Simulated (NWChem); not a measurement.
CHP (charge +1): geometry relaxation (part 1 of 3)

CHP (methylidynephosphane), charge +1, multiplicity 2, computed with revPBE/def2-SVP, UKS, dispersion D3(BJ) (NWChem 7.3.0).

The geometry comes from this level: GFN2-xTB.

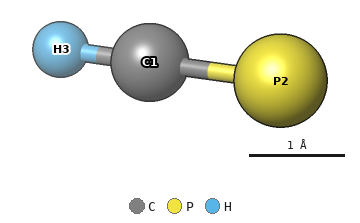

Fig. 1: The input geometry (ball-and-stick view, seen at a tilt; atoms are numbered from 1 in the order of the input). Bond lengths as drawn: C–H 1.06 Å and C–P 1.55 Å.

## Input file
```
start chp
memory total 2200 mb
charge 1

geometry units angstrom noautosym
  C       -0.137100       0.059840      -0.066440
  P        1.149220      -0.512680       0.574210
  H       -1.012120       0.452840      -0.507770
end

basis "ao basis" spherical
  C library def2-SVP
  P library def2-SVP
  H library def2-SVP
end

basis "cd basis" spherical
  C library "dgauss a2 dft coulomb fitting"
  P library "dgauss a2 dft coulomb fitting"
  H library "dgauss a2 dft coulomb fitting"
end

dft
  xc revpbe cpbe96
  mult 2
  disp vdw 4
  grid coarse
  direct
  iterations 150
  print low
end

driver
  maxiter 30
end

task dft optimize
```

Launched with:
```bash
nwchem chp.nw > chp.out
```

## The program's output
```
Northwest Computational Chemistry Package (NWChem) 7.3.0
             --------------------------------------------------------

           Job information
           ---------------

    nwchem branch   = 7.3.0
    use scalapack   = T
    input           = chp.nw
    prefix          = chp.
    data base       = ./chp.db
    status          = startup
    nproc           =        1

           Memory information
           ------------------

    heap     =     72089596 doubles =      550.0 Mbytes
    stack    =     72089601 doubles =      550.0 Mbytes
    global   =    144179200 doubles =     1100.0 Mbytes (distinct from heap & stack)
    total    =    288358397 doubles =     2200.0 Mbytes
    verify   = yes
    hardfail = no

           Directory information
           ---------------------

  0 permanent = .
  0 scratch   = .

                                NWChem Input Module
                                -------------------

 Scaling coordinates for geometry "geometry" by  1.889725989
 (inverse scale =  0.529177249)

          ------
          auto-z
          ------
  autoz: insufficient variables                     2                    3
     1 autoz failed with cvr_scaling = 1.2 changing to 1.3
  autoz: insufficient variables                     2                    3
     2 autoz failed with cvr_scaling = 1.3 changing to 1.4
  autoz: insufficient variables                     2                    3
     3 autoz failed with cvr_scaling = 1.4 changing to 1.5
  autoz: insufficient variables                     2                    3
     4 autoz failed with cvr_scaling = 1.5 changing to 1.6
  autoz: insufficient variables                     2                    3
     5 autoz failed with cvr_scaling = 1.6 changing to 1.7
  autoz: insufficient variables                     2                    3

 AUTOZ failed to generate good internal coordinates.
 Cartesian coordinates will be used in optimizations.

                             Geometry "geometry" -> ""
                             -------------------------

 Output coordinates in angstroms (scale by  1.889725989 to convert to a.u.)

  No.       Tag          Charge          X              Y              Z
 ---- ---------------- ---------- -------------- -------------- --------------
    1 C                    6.0000    -0.83726273     0.37249091    -0.41674636
    2 P                   15.0000     0.44905727    -0.20002909     0.22390364
    3 H                    1.0000    -1.71228273     0.76549091    -0.85807636

      Atomic Mass
      -----------

      C                 12.000000
      P                 30.973760
      H                  1.007825

 Effective nuclear repulsion energy (a.u.)      36.8451943063

            Nuclear Dipole moment (a.u.)
            ----------------------------
        X                 Y               Z
 ---------------- ---------------- ----------------
     0.0000000000     0.0000000000     0.0000000000

            XYZ format geometry
            -------------------
     3
 geometry
 C                    -0.83726273     0.37249091    -0.41674636
 P                     0.44905727    -0.20002909     0.22390364
 H                    -1.71228273     0.76549091    -0.85807636

 ==============================================================================
                                internuclear distances
 ------------------------------------------------------------------------------
       center one      |      center two      | atomic units |  angstroms
 ------------------------------------------------------------------------------
    2 P                |   1 C                |     2.92318  |     1.54688
    3 H                |   1 C                |     1.99532  |     1.05588
 ------------------------------------------------------------------------------
                         number of included internuclear distances:          2
 ==============================================================================

 ==============================================================================
                                 internuclear angles
 ------------------------------------------------------------------------------
        center 1       |       center 2       |       center 3       |  degrees
 ------------------------------------------------------------------------------
    2 P                |   1 C                |   3 H                |   179.70
 ------------------------------------------------------------------------------
                            number of included internuclear angles:          1
 ==============================================================================

                      Basis "ao basis" -> "" (spherical)
                      -----
  [basis functions not shown]

 Summary of "ao basis" -> "" (spherical)
 ------------------------------------------------------------------------------
       Tag                 Description            Shells   Functions and Types
 ---------------- ------------------------------  ------  ---------------------
 C                          def2-SVP                 6       14   3s2p1d
 P                          def2-SVP                 8       18   4s3p1d
 H                          def2-SVP                 3        5   2s1p

                      Basis "cd basis" -> "" (spherical)
                      -----
  [basis functions not shown]

 Summary of "cd basis" -> "" (spherical)
 ------------------------------------------------------------------------------
       Tag                 Description            Shells   Functions and Types
 ---------------- ------------------------------  ------  ---------------------
 C                dgauss a2 dft coulomb fitting     16       40   8s4p4d
 P                dgauss a2 dft coulomb fitting     17       41   9s4p4d
 H                dgauss a2 dft coulomb fitting      6       12   4s1p1d

  pbe96 is a nonlocal functional; adding pw91lda local functional.

                           NWChem Geometry Optimization
                           ----------------------------

 maximum gradient threshold         (gmax) =   0.000450
 rms gradient threshold             (grms) =   0.000300
 maximum cartesian step threshold   (xmax) =   0.001800
 rms cartesian step threshold       (xrms) =   0.001200
 fixed trust radius                (trust) =   0.300000
 maximum step size to saddle      (sadstp) =   0.100000
 energy precision                  (eprec) =   5.0D-06
 maximum number of steps          (nptopt) =   30
 initial hessian option           (inhess) =    0
 line search option               (linopt) =    1
 hessian update option            (modupd) =    1
 saddle point option              (modsad) =    0
 initial eigen-mode to follow     (moddir) =    0
 initial variable to follow       (vardir) =    0
 follow first negative mode     (firstneg) =    T
 apply conjugacy                    (opcg) =    F
 source of zmatrix                         =

          -------------------
          Energy Minimization
          -------------------

 Using diagonal initial Hessian

          --------
          Step   0
          --------

                         Geometry "geometry" -> "geometry"
                         ---------------------------------

 Output coordinates in angstroms (scale by  1.889725989 to convert to a.u.)

  No.       Tag          Charge          X              Y              Z
 ---- ---------------- ---------- -------------- -------------- --------------
    1 C                    6.0000    -0.83726273     0.37249091    -0.41674636
    2 P                   15.0000     0.44905727    -0.20002909     0.22390364
    3 H                    1.0000    -1.71228273     0.76549091    -0.85807636

      Atomic Mass
      -----------

      C                 12.000000
      P                 30.973760
      H                  1.007825

 Effective nuclear repulsion energy (a.u.)      36.8451943063

            Nuclear Dipole moment (a.u.)
            ----------------------------
        X                 Y               Z
 ---------------- ---------------- ----------------
     0.0000000000     0.0000000000     0.0000000000

                                 NWChem DFT Module
                                 -----------------

  Caching 1-el integrals
   Time after variat. SCF:      0.1
   Time prior to 1st pass:      0.1

           Memory utilization after 1st SCF pass:
           Heap Space remaining (MW):       38.32            38322332
          Stack Space remaining (MW):       72.09            72089100

   convergence    iter        energy       DeltaE   RMS-Dens  Diis-err    time
 ---------------- ----- ----------------- --------- --------- ---------  ------
 d= 0,ls=0.0,diis     1   -379.3872831847 -4.16D+02  2.09D-02  2.15D-01     0.2
                                                     1.84D-02  2.08D-01
 d= 0,ls=0.0,diis     2   -379.2572442653  1.30D-01  2.05D-02  3.09D-01     0.2
                                                     1.70D-02  2.39D-01
 d= 0,ls=0.0,diis     3   -379.3085200299 -5.13D-02  9.47D-03  2.28D-01     0.3
                                                     7.49D-03  1.66D-01
 d= 0,ls=0.0,diis     4   -379.4541933591 -1.46D-01  9.40D-04  1.19D-03     0.4
                                                     1.01D-03  1.02D-03
 d= 0,ls=0.0,diis     5   -379.4548796632 -6.86D-04  1.99D-04  4.46D-05     0.4
                                                     1.83D-04  3.44D-05
  Resetting Diis
 d= 0,ls=0.0,diis     6   -379.4549092952 -2.96D-05  4.67D-05  8.14D-07     0.5
                                                     3.01D-05  3.31D-07
 d= 0,ls=0.0,diis     7   -379.4549103651 -1.07D-06  1.60D-05  5.23D-08     0.6
                                                     3.33D-05  1.65D-07
 d= 0,ls=0.0,diis     8   -379.4549102328  1.32D-07  1.87D-05  7.56D-07     0.6
                                                     1.22D-05  3.46D-07
 d= 0,ls=0.0,diis     9   -379.4549106289 -3.96D-07  7.76D-06  8.35D-09     0.7
                                                     1.02D-05  3.86D-08
 d= 0,ls=0.0,diis    10   -379.4549106830 -5.41D-08  6.02D-06  4.34D-09     0.8
                                                     7.54D-06  6.61D-09

         Total DFT energy =     -379.454910683022
      One electron energy =     -589.267859693815
           Coulomb energy =      201.569147164390
    Exchange-Corr. energy =      -28.597692369748
 Nuclear repulsion energy =       36.845194306264

    Dispersion correction =       -0.003700090112

 Numeric. integr. density =       21.000016606467

     Total iterative time =      0.7s

     --------------------------
     Expectation value of S2:
     --------------------------
      <S2> =      0.7533 (Exact =     0.7500)

  int_init: cando_txs set to always be  F
  intd_init: cando_txs set to always be  F

                         DFT ENERGY GRADIENTS

    atom               coordinates                        gradient
                 x          y          z           x          y          z
   1 C      -1.582197   0.703906  -0.787536    0.048386  -0.021437   0.023944
   2 P       0.848595  -0.378000   0.423117   -0.076484   0.034049  -0.038104
   3 H      -3.235745   1.446568  -1.621529    0.028098  -0.012612   0.014160

@ ---- ---------------- -------- -------- -------- -------- -------- --------
@    0    -379.45491068  0.0D+00  0.07648  0.03798  0.00000  0.00000      0.9

                                 NWChem DFT Module
                                 -----------------

  Caching 1-el integrals
   Time after variat. SCF:      0.9
   Time prior to 1st pass:      0.9

           Memory utilization after 1st SCF pass:
           Heap Space remaining (MW):       38.32            38322332
          Stack Space remaining (MW):       72.09            72089100
```

Run time: the NWChem run behind this (3 atoms in its input) took 6.9 s of wall time on one thread of Intel Xeon 6975P-C (Granite Rapids). The host was shared with other jobs, which can slow a run.
